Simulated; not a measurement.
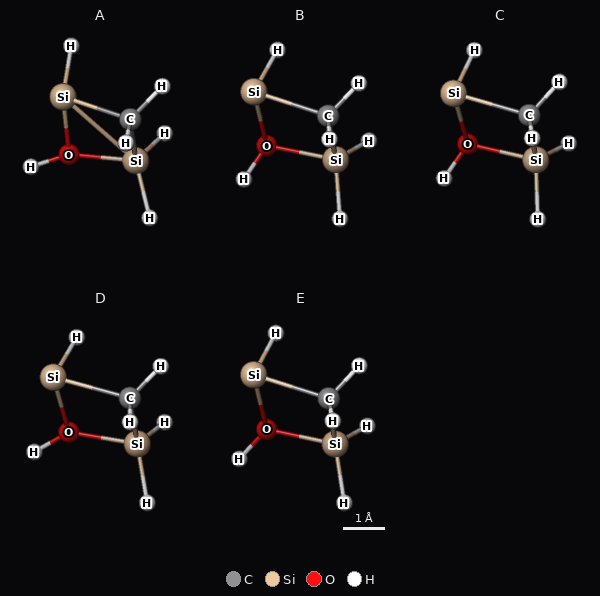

5 geometries from one relaxation of CH₆OSi₂, in shuffled order. The picture is a ball-and-stick view, seen at a tilt.

The run was meant to prepare an end point of a later path (hydrogen shift) calculation, from a guessed geometry; whether the relaxed structure still is that end point isn't judged here.

Computed with RKS r2SCAN-D4/STO-3G. (no spin polarisation; force threshold 0.02 eV/Å; at most 50 steps)

> Put them in the order of the run, from the start to the converged end.

A, D, E, C, B. They are steps 0, 2, 4, 6, 14, at +69.5 kcal/mol, +11.1 kcal/mol, +3.10 kcal/mol, +0.64 kcal/mol relative to the last. An H atom moves most after the best rigid fit: 0.44 Å. Largest moves by element: H 0.44 Å, O 0.38 Å, Si 0.38 Å, C 0.10 Å. Among the contacts that change: O–Si 1.667 → 1.990 Å, Si–Si 2.469 → 2.768 Å, O–Si 1.642 → 1.789 Å, C–Si 1.913 → 1.980 Å. Bond angles that change, for instance: Si–O–H 157.1° → 107.8°, O–Si–H 112.9° → 86.4°, C–Si–H 110.9° → 90.8°. Over 12 accepted moves (14 points after the start) the energy falls by 69.5 kcal/mol. Largest force component: 9.8 eV/Å at the start, 0.015 eV/Å at the end. The line search rejected the trial steps at points 8, 13 of the run, counted from 0. Cost: 55 s on 1 thread of Arm Neoverse V1 (shared host), peak memory 0.14 GiB.

Limits of the set-up: STO-3G is a minimal basis, so the numbers are rough.
